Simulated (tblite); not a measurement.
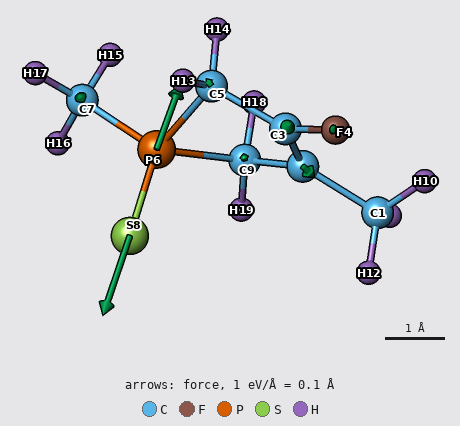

Starting geometry of C6H10FPS with the computed forces as green arrows. Style: ball-and-stick. Shown from a free direction.

All numbers below come from GFN2-xTB geometry optimisation, gas phase (tblite). 

Q: What follows when this structure is relaxed?

A: It isn't relaxed: the largest force vector, on the S atom, is 15.98 eV/Å. The final displacements have little in common with the starting forces (cosine between the two patterns −0.02). An H atom moves most after the best rigid fit: 2.02 Å. By element the largest moves are H 2.02 Å, S 1.45 Å, F 1.22 Å, C 1.08 Å, P 0.32 Å. Among the contacts that change: P–S 1.705 → 1.934 Å, C–P 1.775 → 1.835 Å, C–F 1.408 → 1.351 Å, C–C 1.287 → 1.328 Å. Among the angles between lasting bonds that change: C–P–C 114.2° → 103.7°, P–C–H 104.8° → 112.7°, P–C–H 115.8° → 108.2°. Groups turn about C–C by about 35°. After 180 geometry steps the energy has fallen by 48.5 kcal/mol. Cost: 1.3 s on 1 thread of Arm Neoverse V2, on a shared host.
